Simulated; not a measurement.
# HF/3-21G run of C5H6S (3-methylthiophene)

What is the electronic atomisation energy of C5H6S (3-methylthiophene) at HF/3-21G? 

Program for the calculation: unnamed code.

38 further runs of the same task are left out: 38 set aside as unsound or not needed.

## 1. Starting point

The species is C5H6S (12 atoms), meant as a singlet with charge 0. SMILES: `Cc1ccsc1`. The coordinates come from a PBE0-D4/def2-TZVP relaxation.

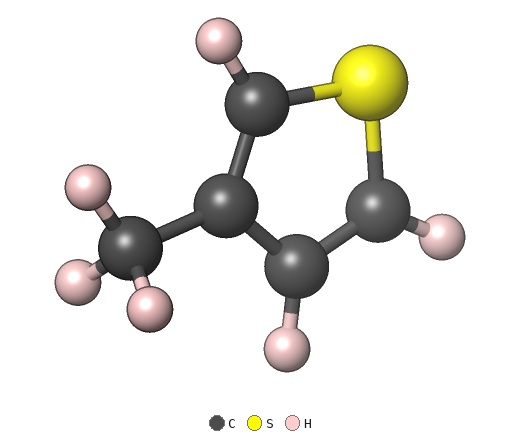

The structure, seen from a chosen angle (carbon dark grey, sulfur yellow, hydrogen pink).

## 2. A single-point energy at HF/3-21G

Input file run.yaml:

```yaml
crystal:
  periodic: [false, false, false]
  atoms:
    - {symbol: C, position_ang: [-0.559360, -0.591360, 1.528550]}
    - {symbol: C, position_ang: [-0.158900, 0.026180, 0.229440]}
    - {symbol: C, position_ang: [0.775370, -0.553790, -0.673670]}
    - {symbol: C, position_ang: [0.977320, 0.197620, -1.791100]}
    - {symbol: S, position_ang: [0.036710, 1.618980, -1.762770]}
    - {symbol: C, position_ang: [-0.635610, 1.213700, -0.247630]}
    - {symbol: H, position_ang: [-1.290180, 0.026330, 2.051760]}
    - {symbol: H, position_ang: [-1.001710, -1.579720, 1.376020]}
    - {symbol: H, position_ang: [0.304250, -0.721100, 2.186730]}
    - {symbol: H, position_ang: [1.276270, -1.496870, -0.493190]}
    - {symbol: H, position_ang: [1.628230, -0.010670, -2.626420]}
    - {symbol: H, position_ang: [-1.352420, 1.870700, 0.222270]}
basis:
  gaussian:
    orbitals: 3-21G.json
hamiltonian:
  xc: hf
accuracy: high
output:
  orbitals: {seedname: orbitals}
```

The basis set 3-21G is read from a file made from the Basis Set Exchange's data (not shown).

The run is started by

```
dft run run.yaml --threads 1 --pin off --max-ram 3480MiB --events-out events.jsonl --progress --plain --runs-dir runs
```

Standard output:

```text
Warning: RAYON_NUM_THREADS=1 ignored (pool sized by the plan → 1); use --threads N
Functional definition: HF
  name "HF"
  exchange = exact_x
  correlation = 0
1722 factors; integrals over basis functions are off by at most 8.7e-9 eV
mean field evaluation 1: about -15978.3846 eV, gradient 2.5e1 eV
mean field evaluation 2: about -15978.9699 eV, gradient 2.5e1 eV
mean field evaluation 4: about -15980.8423 eV, gradient 4.1e0 eV
mean field evaluation 8: about -15980.8968 eV, gradient 7.3e-4 eV
mean field -15980.89679917 eV, -587.2871251286 hartree, gradient 1.4e-8 eV, S^2 0.000000; 0 other end points of the search recorded, 0 dependent functions left out
reference -15980.89679917 eV, -587.2871251286 hartree; 26, 26 occupied and 44, 44 virtual orbitals, 1722 factors
Total energy: -15980.89679917 eV, -587.2871251286 hartree
```

Wall time 1.4 s (1 thread of Arm Neoverse V2, shared host); peak memory 0.18 GiB.

## 3. The C atom, same level

Input file job.yaml:

```yaml
basis:
  gaussian:
    orbitals: 3-21G.json
crystal:
  periodic: [false, false, false]
  atoms:
    - {symbol: C, position_ang: [0.000000, 0.000000, 0.000000]}
magnetization:
  spin_polarized: true
  initial_magnetization: 2
hamiltonian:
  xc: hf
accuracy: high
```

The basis set 3-21G is read from a file made from the Basis Set Exchange's data (not shown).

The run is started by

```
dft run job.yaml --threads 1 --pin off --max-ram 3480MiB --events-out events.jsonl --progress --plain --runs-dir runs
```

Standard output:

```text
Warning: RAYON_NUM_THREADS=1 ignored (pool sized by the plan → 1); use --threads N
[... 4 set-up lines as earlier in the session ...]
42 factors; integrals over basis functions are off by at most 9.6e-9 eV
mean field evaluation 1: about -1019.7341 eV, gradient 4.9e0 eV
mean field evaluation 2: about -1019.7347 eV, gradient 4.9e0 eV
mean field evaluation 4: about -1019.9117 eV, gradient 1.9e-1 eV
mean field evaluation 8: about -1019.9119 eV, gradient 6.4e-5 eV
mean field evaluation 16: about -1019.9118 eV, gradient 6.1e-2 eV
mean field evaluation 32: about -1019.9119 eV, gradient 2.8e-8 eV
mean field -1019.91186813 eV, -37.4810698326 hartree, gradient 2.8e-8 eV, S^2 2.000971; 2 other end points of the search recorded, 0 dependent functions left out
reference -1019.91186813 eV, -37.4810698326 hartree; 4, 2 occupied and 5, 7 virtual orbitals, 42 factors
Total energy: -1019.91186813 eV, -37.4810698326 hartree
```

Run time: 0.04 s. Hardware: 1 thread of Arm Neoverse V2, shared host.

## 4. The H atom at the same level

Input file molecule.yaml:

```yaml
basis:
  gaussian:
    orbitals: 3-21G.json
crystal:
  periodic: [false, false, false]
  atoms:
    - {symbol: H, position_ang: [0.000000, 0.000000, 0.000000]}
magnetization:
  spin_polarized: true
  initial_magnetization: 1
hamiltonian:
  xc: hf
accuracy: high
```

The basis set 3-21G is read from a file made from the Basis Set Exchange's data (not shown).

Run the same way, it converges to -0.49620 Eh (log not shown).

## 5. The S atom, same level

Input file in.yaml:

```yaml
basis:
  gaussian:
    orbitals: 3-21G.json
crystal:
  periodic: [false, false, false]
  atoms:
    - {symbol: S, position_ang: [0.000000, 0.000000, 0.000000]}
magnetization:
  spin_polarized: true
  initial_magnetization: 2
hamiltonian:
  xc: hf
accuracy: high
```

The basis set 3-21G is read from a file made from the Basis Set Exchange's data (not shown).

Run the same way, it converges to -395.55134 Eh (log not shown).

## 6. What came out

Level: HF/3-21G.

| quantity | value |
| --- | --- |
| molecule: total energy | -587.28713 Eh |
| molecule: HOMO energy | -8.87 eV |
| molecule: LUMO energy | 3.74 eV |
| molecule: HOMO–LUMO gap | 12.61 eV |
| C atom: total energy | -37.48107 Eh |
| C atom: ⟨S²⟩ | 2.001 |
| H atom: total energy | -0.49620 Eh |
| H atom: ⟨S²⟩ | 0.750 |
| S atom: total energy | -395.55134 Eh |
| S atom: ⟨S²⟩ | 2.001 |
| electronic atomisation energy | 36.824 eV |

**Reading.** Taking the molecule apart into free atoms costs 36.82 eV (849 kcal/mol), before zero-point energy and without spin-orbit coupling. Hartree–Fock lacks the correlation of the bonding pairs, which as a rule makes this value much too low; in minimal bases other errors can mask that. The basis has no polarisation functions, which makes bonds too weak.
